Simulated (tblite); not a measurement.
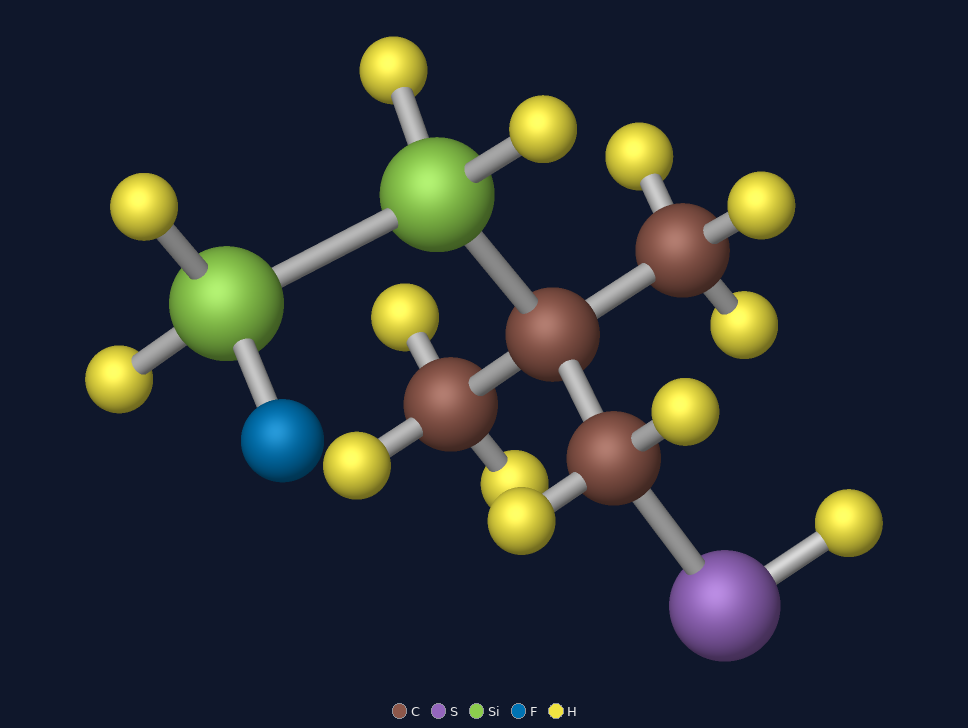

Figure made from data computed with tblite.

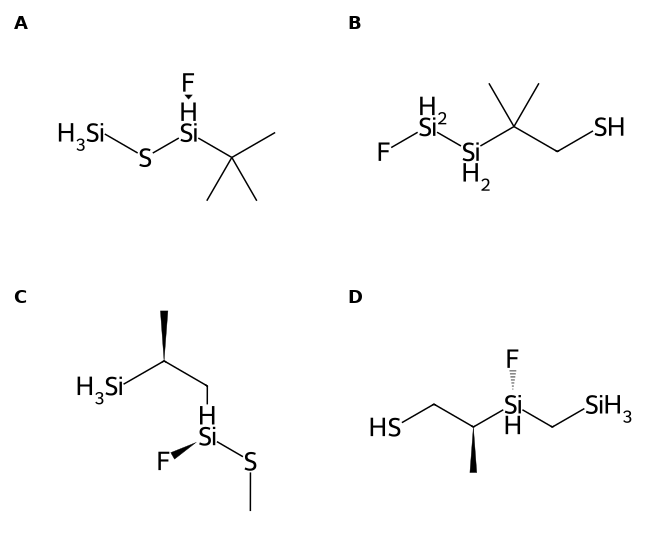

Which structural formula matches the 3D model?

Answer. B, `CC(C)(CS)[SiH2][SiH2]F`.

Timing: 4 timed runs behind this (inputs of 21 atoms) needed 3.5 to 4.1 s of wall time each, on one thread of Intel Xeon at 2.5 GHz. The hosts were shared, so the times are rough.
